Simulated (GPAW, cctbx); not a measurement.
# Convergence of structure factors with the cutoff: PtTe

PtTe, hexagonal, space group P6₃/mmc (No. 194), a = 3.732 Å and c = 7.252 Å. Three structure factors of the conventional cell, by PBE in GPAW, with cutoffs from 250 eV to 750 eV on a 7 × 7 × 3 mesh. The geometry is the one relaxed with PBE.

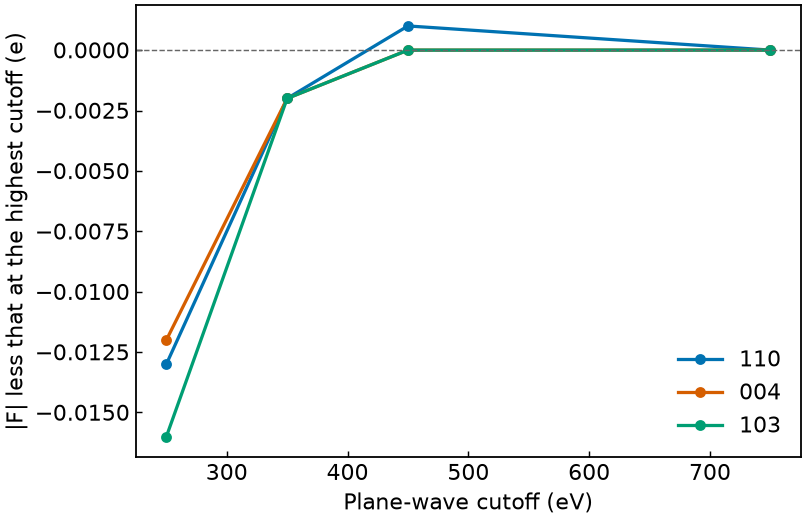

At 250 eV the worst of the three is off by 0.016 e from the last run. From 350 eV on, all three stay within 0.005 e of it. Bonding changes these structure factors by 0.28, 0.25 and 0.23 e, so even the coarsest run gives the change well.

Unless a measurement is named, the values are calculated.

Run times and hardware (TePt), on shared hosts:

| program | run | level | atoms | k-mesh | cutoff | hardware | runs | wall time |
| --- | --- | --- | --- | --- | --- | --- | --- | --- |
| GPAW | SCF and density | PBE | 4 | 7×7×3 | 450 eV | 4 MPI ranks of Arm Neoverse N1 | 1 | 17 s |
| cctbx | structure factors | – | – | – | – | 1 thread of Arm Neoverse N1 | 3 | 0.49 to 0.52 s each |
| GPAW | SCF and density | PBE | 4 | 7×7×3 | 250 eV | 4 MPI ranks of Arm Neoverse N1 | 1 | 14 s |
| GPAW | SCF and density | PBE | 4 | 7×7×3 | 350 eV | 4 MPI ranks of Arm Neoverse N1 | 1 | 15 s |
| GPAW | SCF and density | PBE | 4 | 7×7×3 | 750 eV | 4 MPI ranks of Arm Neoverse N1 | 1 | 30 s |

Each time is that of one step. Some steps read the files of earlier runs, which need not all be listed here.
